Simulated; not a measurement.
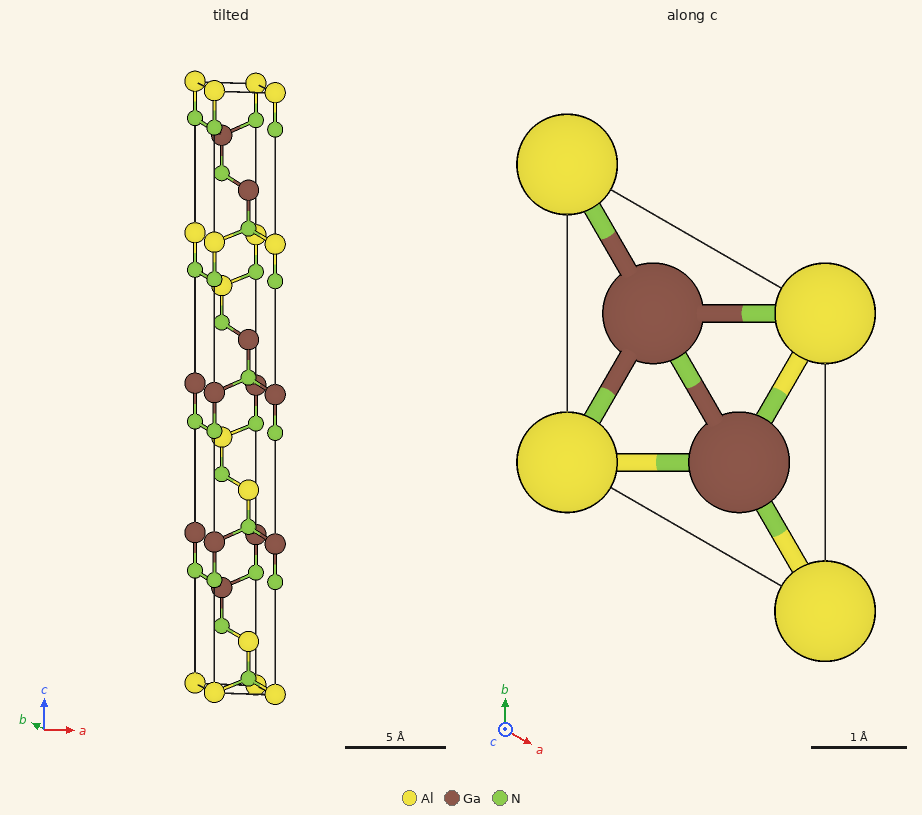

This ball-and-stick model is shown slightly off an axis and along the c axis. Atoms at the boundary of the conventional unit cell (the box) are drawn once for each face, edge or corner they touch.

AlGaN₂, space group R3m (No. 160), a = 3.14 Å, b = 3.14 Å, c = 30.73 Å, α = 90.00°, β = 90.00°, γ = 120.00°.

The calculation: difference of finished runs, DFT, PBE, plane waves, PAW, with E_cut = 420 eV.

### Is it conducting or gapped at this level?

A semiconductor at this level, with a gap of 2.58 eV.

Provenance: a structure type filled with these elements by a generator (whether the compound takes this form wasn't checked). Earlier steps of the study, as a rule a relaxation of our own, may have changed the cell and positions, so they can lie some per cent off the listed ones. It went into a calculation with the program.
